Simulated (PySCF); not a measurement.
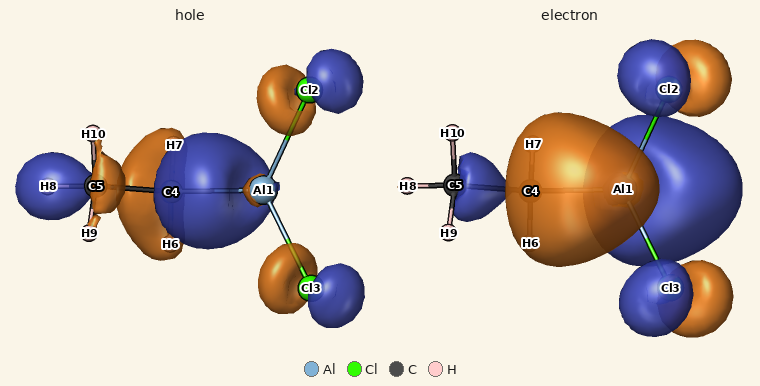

AlCl2Et (C₂H₅AlCl₂). Leading natural transition orbital pair of S₁ (TDA singlet states); the surfaces enclose about 70 % of each orbital's density.

Method: PBE0/def2-SVP; geometry: GFN2-xTB; program: PySCF. No frequency check shows the geometry to be a minimum. GFN2-xTB bond lengths at metals and heavier atoms can be off by up to 0.1 Å and shapes distorted, which carries into these values. Without diffuse functions Rydberg states are missing, so the states' numbers hold for this basis only.

Input

```python
import numpy as np
from pyscf import gto, scf, dft, tdscf
from pyscf.scf import atom_ks, atom_hf
from scipy.linalg import block_diag

def solve(mol, dm0=None, hcore=None):
    mf = (dft.UKS if mol.spin else dft.RKS)(mol, xc='pbe0')
    mf.grids.level = 3
    mf = mf.density_fit(auxbasis='def2-universal-jkfit')
    mf.conv_tol, mf.max_cycle = 1e-8, 80
    if hcore is not None:
        mf.get_hcore = lambda *args: hcore
    mf.kernel(dm0)
    if not mf.converged:
        mf = mf.newton().run(mf.mo_coeff, mf.mo_occ, max_cycle=30)
    assert mf.converged, 'SCF not converged'
    return mf

mol = gto.M(atom='''
Al    -0.13592     0.00692    -0.17988
Cl    -1.01632    -1.81002     0.08224
Cl    -1.26218     1.67977     0.10241
C      1.80882     0.14198    -0.66860
C      2.76106     0.10099     0.54084
H      1.99481     1.07185    -1.21995
H      2.08493    -0.67738    -1.34399
H      3.79849     0.16904     0.21316
H      2.56325     0.92944     1.21851
H      2.64068    -0.82630     1.09807
''', basis='def2-svp', charge=0, spin=0, verbose=4)
mf = solve(mol)
td = mf.TDA()
td.nstates, td.singlet, td.conv_tol = 4, True, 1e-5
td.kernel()
td.analyze()
x, y = np.array([p[0] for p in td.xy]), np.array([p[1] + 0 * p[0] for p in td.xy])
f, mu = td.oscillator_strength(), td.transition_dipole()
nto = [td.get_nto(state=i + 1, verbose=4) for i in range(len(td.e))]
# spherically averaged free atoms, for the promolecule
atm = atom_ks.get_atm_nrks(mol, xc='pbe0')
pro = block_diag(*[(atm[a[0]][2] * atm[a[0]][3]) @ atm[a[0]][2].T for a in mol._atom])
np.savez('result.npz', e=td.e, f=f, ok=td.converged, w=[n[0] for n in nto], nto=[n[1] for n in nto], x=x, y=y, c=mf.mo_coeff, occ=mf.mo_occ, eps=mf.mo_energy, pro=pro, mu=mu)
```

Launched as:

```sh
OMP_NUM_THREADS=1 python input.py
```

The run took 72 s on 1 thread of Intel(R) Xeon(R) 6975P-C (Granite Rapids), on a shared host, peak memory 0.61 GiB.

**Give its energy and the atoms that hole and electron lie on.**

6.01 eV (206 nm), f = 0.024; the leading pair carries 99 %; hole on C4 (36 %), Al1 (17 %) and Cl2 and Cl3 (11 % each), electron on Al1 (62 %), Cl2 and Cl3 (11 % each) and C4 (5 %); their centroids lie 1.1 Å apart. In canonical orbitals it is mainly HOMO → LUMO (99 %). The HOMO–LUMO gap is 7.33 eV.
